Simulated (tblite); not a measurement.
C2H5F3NSi: geometry relaxation (part 2 of 2)

Continued. System: C2H5F3NSi, multiplicity 2. Method: GFN2-xTB geometry optimisation, gas phase (tblite 0.8.0). It belongs to a series of runs on one base structure; here: H removed from sp3 C.

Trajectory as extended XYZ, continued:
```
12
Properties=species:S:1:pos:R:3:forces:R:3 step=63 energy=-696.94219
C    -0.1881    1.7525    0.5937   -0.0070  -0.0100  -0.0140
Si    0.3178    0.3138   -0.4523    0.0040   0.0310  -0.0510
N     1.6762   -0.6389   -0.0012    0.0440  -0.0170   0.0340
C    -1.1431   -0.9530   -0.2516    0.0030   0.0060  -0.0170
F    -1.4182   -1.2341    1.0444   -0.0020  -0.0130  -0.0110
F    -2.2999   -0.4994   -0.7795   -0.0020   0.0140   0.0240
F    -0.9148   -2.1434   -0.8412    0.0170  -0.0030   0.0140
H     0.4318    2.6279    0.6878   -0.0120  -0.0110   0.0220
H    -1.1084    1.7902    1.1541    0.0350  -0.0050  -0.0300
H     0.4496    0.5978   -1.8814   -0.0250   0.0010   0.0370
H     1.5959   -1.3707    0.6876   -0.0220  -0.0020   0.0090
H     2.6022   -0.2435    0.0137   -0.0340   0.0070  -0.0160
12
Properties=species:S:1:pos:R:3:forces:R:3 step=66 energy=-696.94292
C    -0.1863    1.7523    0.5874   -0.0010   0.0300  -0.0020
Si    0.3191    0.3161   -0.4598    0.0040  -0.0010   0.0160
N     1.6755   -0.6379   -0.0031   -0.0150   0.0050   0.0200
C    -1.1377   -0.9530   -0.2492    0.0090  -0.0120   0.0050
F    -1.3928   -1.2413    1.0497   -0.0150   0.0070  -0.0050
F    -2.3032   -0.5033   -0.7600    0.0060   0.0030   0.0230
F    -0.9100   -2.1420   -0.8417    0.0060  -0.0060  -0.0200
H     0.4444    2.6166    0.7033    0.0160   0.0040   0.0150
H    -1.1190    1.8088    1.1233    0.0010  -0.0280  -0.0180
H     0.4389    0.6070   -1.8851   -0.0070  -0.0010  -0.0290
H     1.5755   -1.3884    0.6633    0.0200   0.0130   0.0010
H     2.5969   -0.2356    0.0459   -0.0250  -0.0150  -0.0060
12
Properties=species:S:1:pos:R:3:forces:R:3 step=69 energy=-696.94334
C    -0.1852    1.7537    0.5865    0.0130  -0.0030  -0.0200
Si    0.3186    0.3177   -0.4622   -0.0010  -0.0080  -0.0040
N     1.6730   -0.6373   -0.0016   -0.0390  -0.0010   0.0040
C    -1.1370   -0.9538   -0.2509   -0.0030   0.0070   0.0090
F    -1.3946   -1.2388    1.0479    0.0110  -0.0160   0.0090
F    -2.3035   -0.5035   -0.7586    0.0030   0.0020  -0.0120
F    -0.9094   -2.1433   -0.8433   -0.0030   0.0150  -0.0030
H     0.4464    2.6166    0.7066    0.0070   0.0070   0.0170
H    -1.1159    1.8013    1.1253   -0.0130  -0.0050  -0.0040
H     0.4384    0.6058   -1.8895   -0.0060  -0.0060   0.0000
H     1.5761   -1.3818    0.6709   -0.0020  -0.0100   0.0150
H     2.5942   -0.2372    0.0428    0.0340   0.0170  -0.0110
12
Properties=species:S:1:pos:R:3:forces:R:3 step=72 energy=-696.94367
C    -0.1840    1.7570    0.5794   -0.0050  -0.0060   0.0090
Si    0.3178    0.3201   -0.4684   -0.0050   0.0040  -0.0020
N     1.6686   -0.6334    0.0030   -0.0070  -0.0100   0.0050
C    -1.1348   -0.9534   -0.2509   -0.0010   0.0050   0.0090
F    -1.3810   -1.2412    1.0496    0.0040  -0.0140   0.0090
F    -2.3064   -0.5066   -0.7495    0.0040   0.0010  -0.0090
F    -0.9071   -2.1417   -0.8460   -0.0070   0.0140  -0.0070
H     0.4550    2.6112    0.7219    0.0010  -0.0010   0.0030
H    -1.1185    1.8026    1.1129   -0.0010   0.0060  -0.0140
H     0.4345    0.6046   -1.8967   -0.0020  -0.0090   0.0020
H     1.5661   -1.3850    0.6675    0.0110   0.0140   0.0000
H     2.5909   -0.2349    0.0512    0.0090  -0.0040  -0.0040
12
Properties=species:S:1:pos:R:3:forces:R:3 step=75 energy=-696.94382
C    -0.1850    1.7575    0.5797   -0.0010   0.0000   0.0070
Si    0.3184    0.3205   -0.4669    0.0030  -0.0020   0.0070
N     1.6676   -0.6345    0.0055    0.0120   0.0040  -0.0100
C    -1.1343   -0.9522   -0.2491   -0.0030  -0.0020  -0.0060
F    -1.3823   -1.2426    1.0506   -0.0030  -0.0050  -0.0100
F    -2.3040   -0.5052   -0.7518   -0.0060   0.0100   0.0130
F    -0.9067   -2.1390   -0.8468    0.0050  -0.0030  -0.0030
H     0.4510    2.6141    0.7218    0.0010  -0.0050   0.0030
H    -1.1201    1.8003    1.1119   -0.0090   0.0100  -0.0060
H     0.4352    0.6053   -1.8949   -0.0010  -0.0100  -0.0020
H     1.5683   -1.3834    0.6730    0.0050   0.0110   0.0060
H     2.5931   -0.2415    0.0408   -0.0030  -0.0080  -0.0010
12
Properties=species:S:1:pos:R:3:forces:R:3 step=78 energy=-696.94423
C    -0.1836    1.7589    0.5808    0.0200   0.0190  -0.0140
Si    0.3185    0.3210   -0.4644    0.0180  -0.0160   0.0040
N     1.6685   -0.6327    0.0069    0.0110  -0.0030  -0.0090
C    -1.1323   -0.9525   -0.2442   -0.0100  -0.0070  -0.0150
F    -1.3781   -1.2576    1.0526   -0.0020   0.0110  -0.0230
F    -2.3016   -0.4975   -0.7415   -0.0140   0.0010   0.0280
F    -0.9074   -2.1329   -0.8554    0.0020  -0.0100  -0.0040
H     0.4578    2.6105    0.7333   -0.0160  -0.0260   0.0090
H    -1.1316    1.8119    1.0872   -0.0200   0.0230   0.0120
H     0.4251    0.5979   -1.8957    0.0050  -0.0060   0.0110
H     1.5722   -1.3861    0.6692   -0.0150  -0.0020   0.0130
H     2.5938   -0.2415    0.0453    0.0210   0.0170  -0.0120
12
Properties=species:S:1:pos:R:3:forces:R:3 step=81 energy=-696.94501
C    -0.1831    1.7647    0.5737   -0.0180  -0.0060  -0.0050
Si    0.3191    0.3212   -0.4642    0.0010  -0.0060   0.0080
N     1.6724   -0.6243    0.0105    0.0140  -0.0140   0.0070
C    -1.1295   -0.9537   -0.2387    0.0040  -0.0110   0.0000
F    -1.3573   -1.2865    1.0537    0.0000   0.0220   0.0070
F    -2.3057   -0.4877   -0.7091   -0.0020  -0.0260   0.0130
F    -0.9091   -2.1222   -0.8744   -0.0280  -0.0040  -0.0290
H     0.4785    2.5901    0.7707    0.0080  -0.0050   0.0070
H    -1.1541    1.8484    1.0323    0.0060   0.0120  -0.0110
H     0.4042    0.5770   -1.9017    0.0200   0.0150   0.0140
H     1.5700   -1.3968    0.6497   -0.0050   0.0050   0.0100
H     2.5957   -0.2307    0.0714    0.0010   0.0180  -0.0210
12
Properties=species:S:1:pos:R:3:forces:R:3 step=85 energy=-696.94523
C    -0.1925    1.7834    0.5567   -0.0730   0.0870   0.0970
Si    0.3256    0.3291   -0.4587   -0.0260   0.0010  -0.0060
N     1.6715   -0.6199    0.0233    0.0020   0.0620  -0.0490
C    -1.1171   -0.9540   -0.2263   -0.0540  -0.0400   0.0000
F    -1.2927   -1.3404    1.0603    0.0380  -0.0250  -0.0610
F    -2.3166   -0.4825   -0.6272    0.0290   0.0110   0.0010
F    -0.9134   -2.0892   -0.9284   -0.0400   0.0220   0.0690
H     0.4976    2.5519    0.8768   -0.1050  -0.1290  -0.0550
H    -1.2126    1.9258    0.8922    0.1960  -0.0010  -0.0750
H     0.3911    0.5453   -1.9046    0.0360   0.0510   0.0130
H     1.5519   -1.3957    0.6530    0.0510  -0.0270   0.0610
H     2.6084   -0.2546    0.0570   -0.0540  -0.0120   0.0050
12
Properties=species:S:1:pos:R:3:forces:R:3 step=88 energy=-696.93973
C    -0.1919    1.7728    0.5706   -0.3430   0.3140   0.1060
Si    0.3297    0.3225   -0.4449    0.0090   0.0080  -0.0710
N     1.6765   -0.6385    0.0077   -0.0380  -0.1310   0.2110
C    -1.1158   -0.9595   -0.2203   -0.1210  -0.0810   0.0060
F    -1.2539   -1.4059    1.0530    0.0360  -0.0010  -0.1530
F    -2.3244   -0.4566   -0.5606    0.1070  -0.0400   0.0330
F    -0.9432   -2.0591   -0.9858   -0.0730   0.0730   0.1280
H     0.5027    2.5090    0.9690   -0.2730  -0.2740  -0.1090
H    -1.2519    1.9880    0.7480    0.6010  -0.0530  -0.0380
H     0.3911    0.5286   -1.8942    0.0390   0.0520   0.0410
H     1.5643   -1.3195    0.7513    0.1180   0.1500  -0.1670
H     2.6180   -0.2826   -0.0197   -0.0610  -0.0170   0.0130
12
Properties=species:S:1:pos:R:3:forces:R:3 step=91 energy=-696.92658
C    -0.1954    1.7604    0.5692   -0.3710   0.4110   0.1480
Si    0.3284    0.3140   -0.4502    0.0100   0.0010  -0.0460
N     1.6773   -0.6435    0.0102    0.1190  -0.3020   0.6250
C    -1.1263   -0.9619   -0.2309   -0.1050  -0.1300   0.0210
F    -1.2355   -1.4287    1.0390   -0.0140   0.0350  -0.1910
F    -2.3388   -0.4427   -0.5388    0.1860  -0.0960   0.0650
F    -0.9765   -2.0528   -1.0148   -0.0910   0.1410   0.1370
H     0.5127    2.4630    1.0136   -0.3950  -0.3220  -0.1690
H    -1.2597    2.0044    0.7113    0.7570  -0.0920  -0.0240
H     0.4043    0.5204   -1.8967    0.0410   0.0400   0.0190
H     1.5865   -1.2402    0.8450    0.1800   0.4450  -0.6570
H     2.6242   -0.2931   -0.0829   -0.3160  -0.1300   0.0710
12
Properties=species:S:1:pos:R:3:forces:R:3 step=94 energy=-696.94541
C    -0.1984    1.7615    0.5563   -0.0910   0.2530   0.1490
Si    0.3227    0.3098   -0.4579    0.0010  -0.0070   0.0040
N     1.6757   -0.6326    0.0223    0.1230  -0.2330   0.4470
C    -1.1333   -0.9661   -0.2382   -0.0700  -0.0850   0.0090
F    -1.2437   -1.4172    1.0355   -0.0140   0.0050  -0.1180
F    -2.3429   -0.4472   -0.5505    0.1250  -0.0460   0.0500
F    -0.9926   -2.0657   -1.0089   -0.0420   0.1030   0.0960
H     0.5200    2.4481    1.0002   -0.3010  -0.2280  -0.1370
H    -1.2438    1.9967    0.7481    0.3920  -0.0400  -0.0430
H     0.4187    0.5250   -1.8999    0.0280   0.0230  -0.0110
H     1.6024   -1.2419    0.8429    0.1020   0.3730  -0.5080
H     2.6164   -0.2710   -0.0760   -0.2530  -0.1180   0.0630
12
Properties=species:S:1:pos:R:3:forces:R:3 step=97 energy=-696.95549
C    -0.1982    1.7632    0.5526   -0.0630   0.1140   0.0820
Si    0.3206    0.3083   -0.4580   -0.0030  -0.0020   0.0020
N     1.6752   -0.6285    0.0266    0.0610  -0.0980   0.1890
C    -1.1341   -0.9684   -0.2382   -0.0350  -0.0390   0.0130
F    -1.2505   -1.4130    1.0357   -0.0100  -0.0050  -0.0530
F    -2.3397   -0.4481   -0.5567    0.0630  -0.0210   0.0300
F    -0.9945   -2.0718   -1.0005   -0.0220   0.0540   0.0420
H     0.5174    2.4484    0.9871   -0.1410  -0.1050  -0.0630
H    -1.2349    1.9950    0.7630    0.2030  -0.0250  -0.0390
H     0.4220    0.5306   -1.8987    0.0200   0.0140  -0.0120
H     1.6070   -1.2551    0.8225    0.0420   0.1710  -0.2190
H     2.6109   -0.2615   -0.0614   -0.1160  -0.0570   0.0290
12
Properties=species:S:1:pos:R:3:forces:R:3 step=100 energy=-696.95877
C    -0.2009    1.7636    0.5474   -0.0390  -0.0140   0.0100
Si    0.3183    0.3044   -0.4561   -0.0010   0.0040  -0.0040
N     1.6745   -0.6254    0.0334    0.0250   0.0040   0.0060
C    -1.1357   -0.9737   -0.2365   -0.0080  -0.0010   0.0060
F    -1.2466   -1.4281    1.0329   -0.0050  -0.0100  -0.0030
F    -2.3382   -0.4422   -0.5421   -0.0020   0.0000   0.0150
F    -1.0106   -2.0708   -1.0077    0.0020   0.0180   0.0030
H     0.5135    2.4289    1.0005   -0.0010   0.0130   0.0060
H    -1.2316    2.0140    0.7401    0.0400  -0.0130  -0.0230
H     0.4320    0.5337   -1.8951    0.0030  -0.0040  -0.0080
H     1.6209   -1.2476    0.8256   -0.0070   0.0150  -0.0200
H     2.6056   -0.2575   -0.0683   -0.0070  -0.0140   0.0130
12
Properties=species:S:1:pos:R:3:forces:R:3 step=103 energy=-696.95973
C    -0.2036    1.7629    0.5451   -0.0240  -0.0090  -0.0050
Si    0.3181    0.3025   -0.4544    0.0030   0.0060  -0.0030
N     1.6751   -0.6235    0.0366    0.0130   0.0150  -0.0220
C    -1.1357   -0.9770   -0.2328   -0.0060   0.0080   0.0070
F    -1.2324   -1.4528    1.0296    0.0040  -0.0030  -0.0020
F    -2.3395   -0.4354   -0.5134   -0.0150  -0.0010   0.0090
F    -1.0243   -2.0604   -1.0242    0.0010   0.0080  -0.0060
H     0.5087    2.4049    1.0335    0.0010   0.0160   0.0120
H    -1.2335    2.0436    0.6902    0.0210  -0.0130  -0.0120
H     0.4364    0.5281   -1.8938   -0.0080  -0.0060  -0.0070
H     1.6264   -1.2331    0.8375   -0.0040  -0.0140   0.0140
H     2.6056   -0.2603   -0.0801    0.0140  -0.0070   0.0150
12
Properties=species:S:1:pos:R:3:forces:R:3 step=106 energy=-696.96055
C    -0.2056    1.7646    0.5426    0.0480   0.0200  -0.0050
Si    0.3206    0.3045   -0.4542   -0.0010   0.0040  -0.0040
N     1.6765   -0.6225    0.0351   -0.0100   0.0140  -0.0180
C    -1.1323   -0.9774   -0.2250   -0.0090   0.0020  -0.0070
F    -1.2125   -1.4792    1.0280    0.0240   0.0060  -0.0030
F    -2.3407   -0.4321   -0.4777   -0.0100   0.0000  -0.0010
F    -1.0291   -2.0439   -1.0405   -0.0130   0.0020  -0.0030
H     0.4979    2.3847    1.0735   -0.0310  -0.0180  -0.0120
H    -1.2321    2.0760    0.6284   -0.0190   0.0010   0.0060
H     0.4299    0.5197   -1.8965   -0.0080   0.0000   0.0040
H     1.6184   -1.2286    0.8373    0.0120  -0.0390   0.0350
H     2.6100   -0.2666   -0.0770    0.0180   0.0090   0.0070
12
Properties=species:S:1:pos:R:3:forces:R:3 step=110 energy=-696.96137
C    -0.2024    1.7720    0.5296   -0.0340   0.0100   0.0150
Si    0.3205    0.3060   -0.4595    0.0020  -0.0050   0.0060
N     1.6772   -0.6155    0.0382   -0.0190  -0.0150   0.0100
C    -1.1315   -0.9785   -0.2219    0.0000  -0.0030  -0.0100
F    -1.1864   -1.4929    1.0276    0.0120   0.0100  -0.0120
F    -2.3462   -0.4361   -0.4490    0.0150   0.0010   0.0080
F    -1.0387   -2.0371   -1.0495   -0.0120   0.0060   0.0010
H     0.4949    2.3622    1.0998   -0.0210   0.0030  -0.0120
H    -1.2266    2.1033    0.5884    0.0470  -0.0100  -0.0020
H     0.4200    0.5177   -1.9029   -0.0010  -0.0040  -0.0010
H     1.6105   -1.2520    0.8171    0.0020  -0.0050  -0.0010
H     2.6100   -0.2497   -0.0440    0.0080   0.0130  -0.0040
12
Properties=species:S:1:pos:R:3:forces:R:3 step=113 energy=-696.96163
C    -0.2029    1.7748    0.5244   -0.0210  -0.0090   0.0070
Si    0.3205    0.3054   -0.4589    0.0030   0.0030  -0.0070
N     1.6776   -0.6125    0.0410   -0.0050  -0.0180   0.0060
C    -1.1300   -0.9807   -0.2193    0.0030  -0.0010  -0.0010
F    -1.1705   -1.5067    1.0258    0.0150   0.0050   0.0000
F    -2.3461   -0.4346   -0.4258    0.0000   0.0070  -0.0010
F    -1.0489   -2.0316   -1.0574   -0.0070   0.0030  -0.0070
H     0.4863    2.3491    1.1189    0.0020   0.0140  -0.0010
H    -1.2207    2.1255    0.5531    0.0070  -0.0010   0.0000
H     0.4180    0.5166   -1.9029   -0.0040  -0.0060   0.0020
H     1.6087   -1.2644    0.8067    0.0060  -0.0010   0.0020
H     2.6092   -0.2415   -0.0317    0.0010   0.0040   0.0020
12
Properties=species:S:1:pos:R:3:forces:R:3 step=116 energy=-696.96174
C    -0.2054    1.7732    0.5254    0.0180  -0.0090  -0.0080
Si    0.3210    0.3046   -0.4581    0.0030  -0.0020   0.0060
N     1.6779   -0.6142    0.0415    0.0100  -0.0010   0.0040
C    -1.1292   -0.9815   -0.2187    0.0040   0.0060  -0.0040
F    -1.1615   -1.5132    1.0239    0.0060   0.0000   0.0000
F    -2.3455   -0.4318   -0.4149   -0.0030   0.0030   0.0040
F    -1.0560   -2.0278   -1.0629   -0.0030  -0.0010  -0.0060
H     0.4806    2.3440    1.1269    0.0040   0.0080   0.0030
H    -1.2183    2.1360    0.5358   -0.0260   0.0010   0.0030
H     0.4181    0.5155   -1.9020   -0.0020  -0.0040  -0.0010
H     1.6106   -1.2656    0.8079    0.0030   0.0050  -0.0050
H     2.6088   -0.2400   -0.0308   -0.0150  -0.0070   0.0060
12
Properties=species:S:1:pos:R:3:forces:R:3 step=119 energy=-696.96182
C    -0.2049    1.7737    0.5259    0.0000  -0.0010  -0.0050
Si    0.3219    0.3052   -0.4578   -0.0010   0.0000   0.0000
N     1.6775   -0.6158    0.0414    0.0000   0.0030  -0.0010
C    -1.1284   -0.9800   -0.2201    0.0010   0.0000   0.0000
F    -1.1602   -1.5092    1.0238   -0.0020  -0.0050   0.0000
F    -2.3451   -0.4317   -0.4179    0.0000   0.0030   0.0070
F    -1.0543   -2.0281   -1.0623   -0.0030   0.0040  -0.0020
H     0.4813    2.3498    1.1226   -0.0010   0.0020  -0.0040
H    -1.2208    2.1304    0.5424    0.0000  -0.0060   0.0020
H     0.4158    0.5143   -1.9022    0.0050   0.0010  -0.0010
H     1.6102   -1.2674    0.8074   -0.0040   0.0000   0.0010
H     2.6082   -0.2418   -0.0293    0.0050   0.0010   0.0010
```

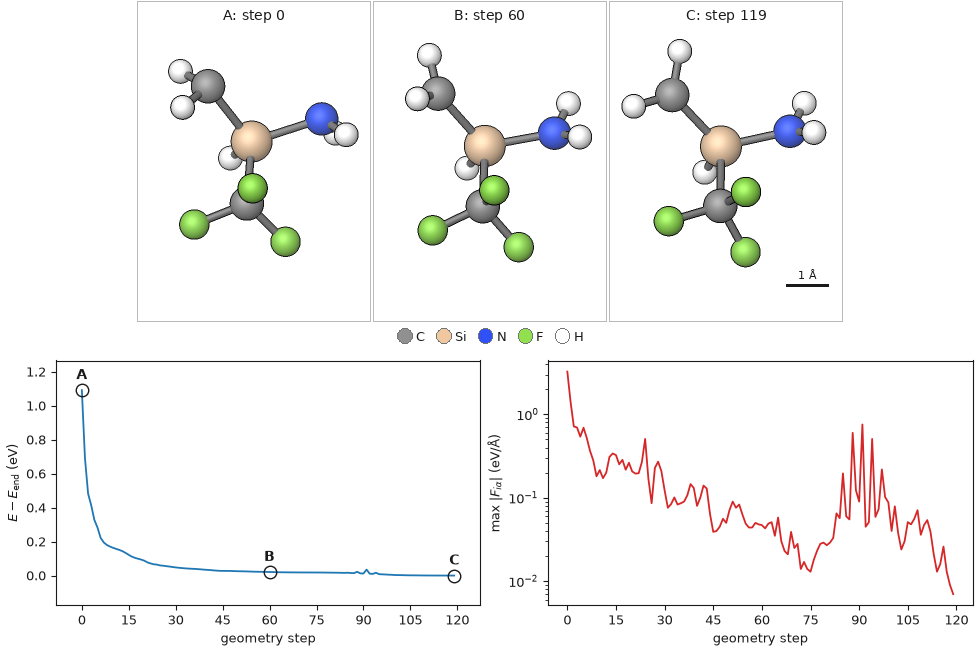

*Frames of the relaxation (ball-and-stick view, seen at a tilt) above the curves, on which the letters mark them (steps are counted from 0).*

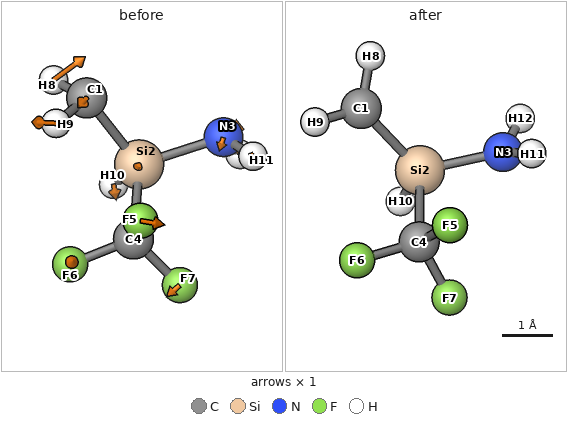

*Before (left) and after (right) the relaxation, at one scale (ball-and-stick view, seen at a tilt). The orange arrows give the displacements, at true length.*

Over 119 geometry steps the energy falls by 1.092 eV. Largest force component: 3.3 eV/Å at the start, 0.007 eV/Å at the end. The largest move after the best rigid fit is that of H8, 0.97 Å. By element the largest moves are H 0.97 Å, F 0.55 Å, C 0.39 Å, N 0.31 Å, Si 0.22 Å. Among the contacts that change: Si2–N3 1.799 → 1.713 Å, Si2–C4 1.867 → 1.952 Å, C4–F5 1.400 → 1.352 Å, C1–H8 1.121 → 1.076 Å. Among the angles that change: Si2–C1–H8 105.2° → 122.7°, Si2–C1–H9 105.7° → 122.8°, Si2–N3–H12 108.0° → 120.8°. (Atoms are counted from 1 in the order of the input.)

The run was set up as follows.

The input:
```
{"job": {"kind": "relax", "xc": "GFN2-xTB", "basis": "xTB"}, "charge": 0, "multiplicity": 2}
C     -0.112000     1.711200     0.890200
Si     0.333100     0.289500    -0.245300
N      1.872100    -0.493100     0.258500
C     -1.100100    -0.907000    -0.221400
F     -1.541800    -1.118000     1.090500
F     -2.133700    -0.300400    -0.908900
F     -0.746100    -2.081000    -0.827300
H      0.064000     2.638100     0.284700
H     -1.205400     1.605800     1.092900
H      0.480600     0.731800    -1.618200
H      1.672400    -1.363900     0.780200
H      2.418100    -0.713700    -0.601900
```

The first line tells a small driver script what to run in tblite; the rest is the geometry in Å.

Command:
```bash
OMP_NUM_THREADS=1 python <driver script> task.json out
```

Results in brief:

| quantity | value |
| --- | --- |
| outcome | converged |
| total energy | −696.9618 eV |
| hardware | 1 CPU thread, shared host |
| wall time | 0.55 s |
| peak memory | 0.18 GiB |

Hardware used: one thread of Arm Neoverse V2. The machine was shared with other jobs.
